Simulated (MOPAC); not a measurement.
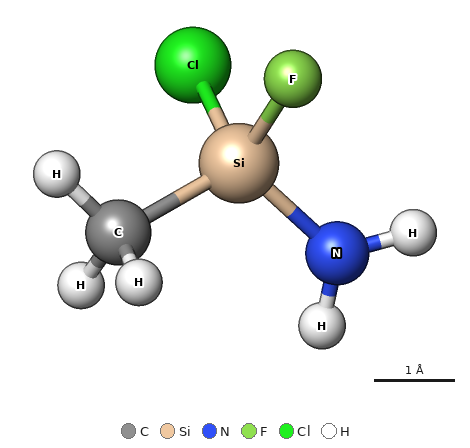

Fig. 1: The structure as given in the input (ball-and-stick view, seen at a tilt). Bond lengths as drawn: Cl–Si 2.08 Å, C–H 1.12 Å, C–Si 1.88 Å, F–Si 1.69 Å, H–N 1.00 Å and N–Si 1.75 Å.

## CH₅ClFNSi (charge +1): geometry relaxation (part 1 of 2)

System: CH₅ClFNSi, charge +1, multiplicity 2.
Method: MNDOD, unrestricted (MOPAC 23.2.5).

The geometry was optimised with MNDOD.

## Input file (ch5clfnsi.mop)
```
MNDOD GNORM=0.05 CYCLES=300 CHARGE=1 DISP UHF AUX(PRECISION=9) THREADS=1
job CH5ClFNSi

C -1.389877 1 0.304622 1 0.214288 1
Si 0.489165 1 0.278709 1 0.246380 1
N 1.139077 1 -1.052408 1 -0.681315 1
F 1.093480 1 0.160518 1 1.818520 1
Cl 1.204194 1 2.115025 1 -0.433207 1
H -1.780272 1 0.426644 1 -0.823983 1
H -1.792057 1 1.146867 1 0.826870 1
H -1.813872 1 -0.642573 1 0.625330 1
H 2.082934 1 -1.378354 1 -0.594167 1
H 0.703796 1 -1.424003 1 -1.502422 1
```

Machine: 1 thread of Arm Neoverse N1, 98 GiB of memory available, shared host.

Run as:
```bash
mopac ch5clfnsi.mop
```

## What the program printed
```
MOPAC v23.2.5
MNDOD CALCULATION RESULTS

 *  MNDOD      - The MNDOD Hamiltonian to be used
 *  UHF        - UNRESTRICTED HARTREE-FOCK CALCULATION
 *
 *
 *
 *                 CHARGE ON SYSTEM = +1
 *
 *
 *
 *  THREADS=1  - MULTI-THREADING NOT USED
 *  CYCLES=    - DO A MAXIMUM OF 300 STEPS
 *  GNORM      - EXIT WHEN GRADIENT NORM DROPS BELOW 0.050
 *  AUX        - OUTPUT AUXILIARY INFORMATION
 *  DISP       - PRINT DISPERSION AND HYDROGEN BOND ENERGIES
MNDOD GNORM=0.05 CYCLES=300 CHARGE=1 DISP UHF AUX(PRECISION=9) THREADS=1
 job CH5ClFNSi

   ATOM   CHEMICAL          X               Y               Z
  NUMBER   SYMBOL      (ANGSTROMS)     (ANGSTROMS)     (ANGSTROMS)

     1       C         -1.38987700  *   0.30462200  *   0.21428800  *
     2      Si          0.48916500  *   0.27870900  *   0.24638000  *
     3       N          1.13907700  *  -1.05240800  *  -0.68131500  *
     4       F          1.09348000  *   0.16051800  *   1.81852000  *
     5      Cl          1.20419400  *   2.11502500  *  -0.43320700  *
     6       H         -1.78027200  *   0.42664400  *  -0.82398300  *
     7       H         -1.79205700  *   1.14686700  *   0.82687000  *
     8       H         -1.81387200  *  -0.64257300  *   0.62533000  *
     9       H          2.08293400  *  -1.37835400  *  -0.59416700  *
    10       H          0.70379600  *  -1.42400300  *  -1.50242200  *

          CARTESIAN COORDINATES

    NO.       ATOM           X           Y           Z

     1         C         -1.3899      0.3046      0.2143
     2        Si          0.4892      0.2787      0.2464
     3         N          1.1391     -1.0524     -0.6813
     4         F          1.0935      0.1605      1.8185
     5        Cl          1.2042      2.1150     -0.4332
     6         H         -1.7803      0.4266     -0.8240
     7         H         -1.7921      1.1469      0.8269
     8         H         -1.8139     -0.6426      0.6253
     9         H          2.0829     -1.3784     -0.5942
    10         H          0.7038     -1.4240     -1.5024

           Empirical Formula: C H5 N Si F Cl  =    10 atoms

      MOLECULAR POINT GROUP   :   C1

          UHF CALCULATION, NO. OF ALPHA ELECTRONS =   16
                           NO. OF BETA  ELECTRONS =   15

          Geometry optimization using EF

          DIAGONAL MATRIX USED AS START HESSIAN
```

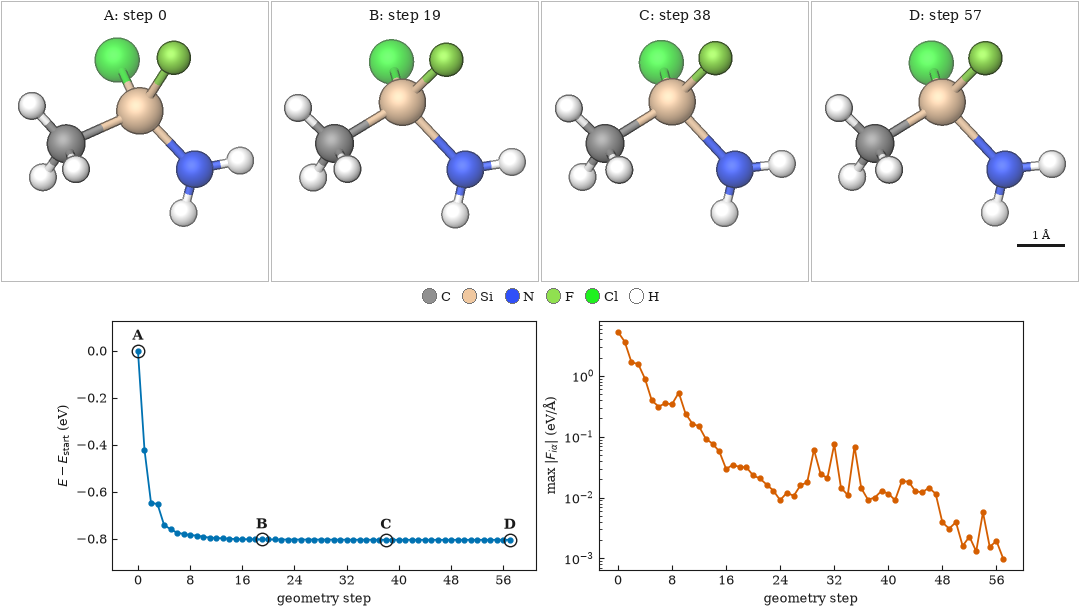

Fig. 2: Frames of the relaxation (ball-and-stick view, seen at a tilt) above the curves, on which the letters mark them (steps are counted from 0).

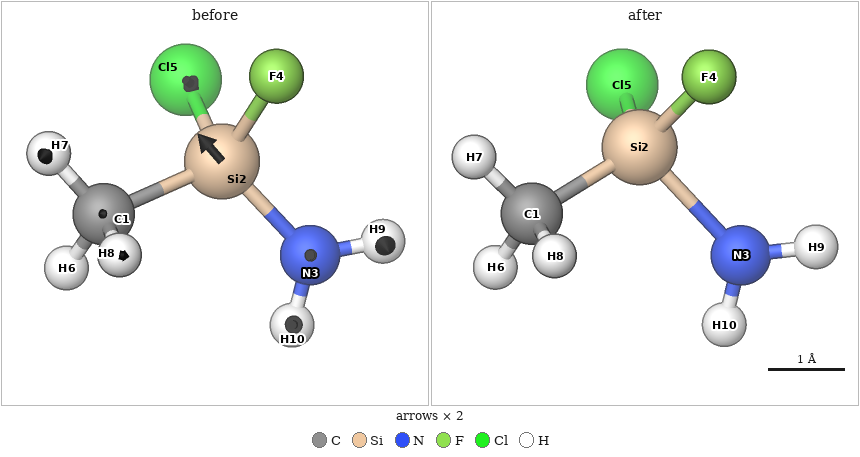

Fig. 3: Before (left) and after (right) the relaxation, at one scale (ball-and-stick view, seen at a tilt). The black arrows give the displacements, magnified 2 times. The energy falls by 0.805 eV in 57 geometry steps. The largest force component goes from 5.3 to 0.00099 eV/Å. The largest move after the best rigid fit is that of Si2, 0.25 Å. Largest moves by element: Si 0.25 Å, H 0.20 Å, Cl 0.15 Å, N 0.07 Å, C 0.04 Å, F 0.04 Å. Among the contacts that change: Si2–N3 1.748 → 2.016 Å, Si2–Cl5 2.085 → 2.011 Å, Si2–F4 1.688 → 1.666 Å, C1–Si2 1.879 → 1.859 Å. Among the angles that change: N3–Si2–Cl5 111.7° → 101.0°, C1–Si2–Cl5 109.0° → 119.1°, N3–Si2–F4 107.9° → 98.9°. (Atoms are counted from 1 in the order of the input.)

```
 CYCLE:     1 TIME:   0.016 TIME LEFT:  2.00D  GRAD.:   179.473 HEAT:  80.93388
 CYCLE:     2 TIME:   0.016 TIME LEFT:  2.00D  GRAD.:   166.741 HEAT:  71.23996
 CYCLE:     3 TIME:   0.008 TIME LEFT:  2.00D  GRAD.:    76.386 HEAT:  66.02505
 CYCLE:     4 TIME:   0.008 TIME LEFT:  2.00D  GRAD.:    83.825 HEAT:  65.88597
 CYCLE:     5 TIME:   0.016 TIME LEFT:  2.00D  GRAD.:    36.808 HEAT:  63.85119
 CYCLE:     6 TIME:   0.016 TIME LEFT:  2.00D  GRAD.:    22.946 HEAT:  63.41524
 CYCLE:     7 TIME:   0.008 TIME LEFT:  2.00D  GRAD.:    12.266 HEAT:  63.08908
 CYCLE:     8 TIME:   0.008 TIME LEFT:  2.00D  GRAD.:    16.302 HEAT:  62.95316
 CYCLE:     9 TIME:   0.008 TIME LEFT:  2.00D  GRAD.:    14.551 HEAT:  62.84473
 CYCLE:    10 TIME:   0.008 TIME LEFT:  2.00D  GRAD.:    21.725 HEAT:  62.79873
 CYCLE:    11 TIME:   0.008 TIME LEFT:  2.00D  GRAD.:    15.193 HEAT:  62.67797
 CYCLE:    12 TIME:   0.008 TIME LEFT:  2.00D  GRAD.:     8.737 HEAT:  62.59726
 CYCLE:    13 TIME:   0.008 TIME LEFT:  2.00D  GRAD.:     7.351 HEAT:  62.56230
 CYCLE:    14 TIME:   0.000 TIME LEFT:  2.00D  GRAD.:     5.769 HEAT:  62.52452
 CYCLE:    15 TIME:   0.008 TIME LEFT:  2.00D  GRAD.:     4.158 HEAT:  62.49052
 CYCLE:    16 TIME:   0.008 TIME LEFT:  2.00D  GRAD.:     3.205 HEAT:  62.45601
 CYCLE:    17 TIME:   0.008 TIME LEFT:  2.00D  GRAD.:     1.635 HEAT:  62.44240
 CYCLE:    18 TIME:   0.008 TIME LEFT:  2.00D  GRAD.:     1.278 HEAT:  62.43868
 CYCLE:    19 TIME:   0.000 TIME LEFT:  2.00D  GRAD.:     1.188 HEAT:  62.43324
 CYCLE:    20 TIME:   0.008 TIME LEFT:  2.00D  GRAD.:     1.483 HEAT:  62.42143
 CYCLE:    21 TIME:   0.008 TIME LEFT:  2.00D  GRAD.:     1.242 HEAT:  62.41717
 CYCLE:    22 TIME:   0.008 TIME LEFT:  2.00D  GRAD.:     0.925 HEAT:  62.41348
 CYCLE:    23 TIME:   0.008 TIME LEFT:  2.00D  GRAD.:     0.755 HEAT:  62.41190
 CYCLE:    24 TIME:   0.008 TIME LEFT:  2.00D  GRAD.:     0.638 HEAT:  62.40944
 CYCLE:    25 TIME:   0.008 TIME LEFT:  2.00D  GRAD.:     0.514 HEAT:  62.40861
 CYCLE:    26 TIME:   0.008 TIME LEFT:  2.00D  GRAD.:     0.573 HEAT:  62.40761
 CYCLE:    27 TIME:   0.008 TIME LEFT:  2.00D  GRAD.:     0.521 HEAT:  62.40691
 CYCLE:    28 TIME:   0.008 TIME LEFT:  2.00D  GRAD.:     0.806 HEAT:  62.40489
 CYCLE:    29 TIME:   0.008 TIME LEFT:  2.00D  GRAD.:     0.818 HEAT:  62.40351
 CYCLE:    30 TIME:   0.008 TIME LEFT:  2.00D  GRAD.:     2.568 HEAT:  62.40127
 CYCLE:    31 TIME:   0.008 TIME LEFT:  2.00D  GRAD.:     1.011 HEAT:  62.39635
 CYCLE:    32 TIME:   0.000 TIME LEFT:  2.00D  GRAD.:     0.782 HEAT:  62.39475
 CYCLE:    33 TIME:   0.008 TIME LEFT:  2.00D  GRAD.:     3.324 HEAT:  62.39403
 CYCLE:    34 TIME:   0.008 TIME LEFT:  2.00D  GRAD.:     0.786 HEAT:  62.38915
 CYCLE:    35 TIME:   0.008 TIME LEFT:  2.00D  GRAD.:     0.617 HEAT:  62.38787
 CYCLE:    36 TIME:   0.008 TIME LEFT:  2.00D  GRAD.:     3.140 HEAT:  62.39282
 CYCLE:    37 TIME:   0.008 TIME LEFT:  2.00D  GRAD.:     0.587 HEAT:  62.38571
 CYCLE:    38 TIME:   0.008 TIME LEFT:  2.00D  GRAD.:     0.416 HEAT:  62.38547
 CYCLE:    39 TIME:   0.008 TIME LEFT:  2.00D  GRAD.:     0.490 HEAT:  62.38525
 CYCLE:    40 TIME:   0.008 TIME LEFT:  2.00D  GRAD.:     0.560 HEAT:  62.38512
 CYCLE:    41 TIME:   0.008 TIME LEFT:  2.00D  GRAD.:     0.393 HEAT:  62.38472
 CYCLE:    42 TIME:   0.008 TIME LEFT:  2.00D  GRAD.:     0.482 HEAT:  62.38430
 CYCLE:    43 TIME:   0.008 TIME LEFT:  2.00D  GRAD.:     0.805 HEAT:  62.38355
 CYCLE:    44 TIME:   0.008 TIME LEFT:  2.00D  GRAD.:     0.823 HEAT:  62.38236
 CYCLE:    45 TIME:   0.008 TIME LEFT:  2.00D  GRAD.:     0.583 HEAT:  62.38160
 CYCLE:    46 TIME:   0.008 TIME LEFT:  2.00D  GRAD.:     0.465 HEAT:  62.38139
 CYCLE:    47 TIME:   0.008 TIME LEFT:  2.00D  GRAD.:     0.499 HEAT:  62.38124
 CYCLE:    48 TIME:   0.000 TIME LEFT:  2.00D  GRAD.:     0.421 HEAT:  62.38116
 CYCLE:    49 TIME:   0.008 TIME LEFT:  2.00D  GRAD.:     0.158 HEAT:  62.38121
 CYCLE:    50 TIME:   0.008 TIME LEFT:  2.00D  GRAD.:     0.123 HEAT:  62.38119
 CYCLE:    51 TIME:   0.008 TIME LEFT:  2.00D  GRAD.:     0.204 HEAT:  62.38109
 CYCLE:    52 TIME:   0.008 TIME LEFT:  2.00D  GRAD.:     0.112 HEAT:  62.38108
 CYCLE:    53 TIME:   0.008 TIME LEFT:  2.00D  GRAD.:     0.130 HEAT:  62.38117
 CYCLE:    54 TIME:   0.008 TIME LEFT:  2.00D  GRAD.:     0.070 HEAT:  62.38106
 CYCLE:    55 TIME:   0.008 TIME LEFT:  2.00D  GRAD.:     0.241 HEAT:  62.38085
 CYCLE:    56 TIME:   0.008 TIME LEFT:  2.00D  GRAD.:     0.074 HEAT:  62.38087
 CYCLE:    57 TIME:   0.000 TIME LEFT:  2.00D  GRAD.:     0.088 HEAT:  62.38102
 CYCLE:    58 TIME:   0.008 TIME LEFT:  2.00D  GRAD.:     0.044 HEAT:  62.38096

     GRADIENT =  0.04395 IS LESS THAN CUTOFF =  0.05000

 -------------------------------------------------------------------------------
 MNDOD GNORM=0.05 CYCLES=300 CHARGE=1 DISP UHF AUX(PRECISION=9) THREADS=1
 job CH5ClFNSi

     GEOMETRY OPTIMISED USING EIGENVECTOR FOLLOWING (EF).
     SCF FIELD WAS ACHIEVED

                              MNDOD CALCULATION

          FINAL HEAT OF FORMATION =         62.38096 KCAL/MOL =     261.00193 KJ/MOL

          TOTAL ENERGY            =     -28412.77999 KCAL/MOL = ELECTRONIC ENERGY + CORE-CORE REPULSION
          ENERGY OF ATOMS         =      28475.16095 KCAL/MOL
                              SUM =         62.38096 KCAL/MOL
          DISPERSION ENERGY       =          0.00000 KCAL/MOL
                              SUM =         62.38096 KCAL/MOL = FINAL HEAT OF FORMATION

          TOTAL ENERGY            =      -1232.07060 EV
          ELECTRONIC ENERGY       =      -3478.21791 EV
          CORE-CORE REPULSION     =       2246.14732 EV
          COSMO AREA              =        131.50 SQUARE ANGSTROMS
          COSMO VOLUME            =        122.13 CUBIC ANGSTROMS

          GRADIENT NORM           =          0.04395          =       0.01390 PER ATOM
          IONIZATION POTENTIAL    =         17.085276 EV
          ALPHA SOMO LUMO (EV)    =        -17.104 -5.724
          BETA  SOMO LUMO (EV)    =        -17.085 -7.904
          NO. OF ALPHA ELECTRONS  =         16
          NO. OF BETA  ELECTRONS  =         15
          MOLECULAR WEIGHT        =        113.5941         POINT GROUP:  C1

          MOLECULAR DIMENSIONS (Angstroms)

            Atom       Atom       Distance
            H     9    H     7     4.91792
            H     8   Cl     5     4.08497
            F     4    H     6     3.45380

          SCF CALCULATIONS        =         63

          WALL-CLOCK TIME         =      0.461 SECONDS
          COMPUTATION TIME        =      0.462 SECONDS

   ATOM   CHEMICAL          X               Y               Z
  NUMBER   SYMBOL      (ANGSTROMS)     (ANGSTROMS)     (ANGSTROMS)

     1       C         -1.43178726  *   0.26174032  *   0.23645090  *
     2      Si          0.41131218  *   0.46896124  *   0.35661302  *
     3       N          1.18398324  *  -1.03096369  *  -0.74617581  *
     4       F          1.10066182  *   0.08997939  *   1.82567970  *
     5      Cl          1.27451636  *   2.06530215  *  -0.50959256  *
     6       H         -1.80323869  *   0.39639995  *  -0.80807448  *
     7       H         -1.92721849  *   1.03674954  *   0.87748016  *
     8       H         -1.76447661  *  -0.74044718  *   0.60129277  *
     9       H          2.02585840  *  -1.53926712  *  -0.50935029  *
    10       H          0.80959194  *  -1.35991172  *  -1.62438308  *

                             CARTESIAN COORDINATES
```
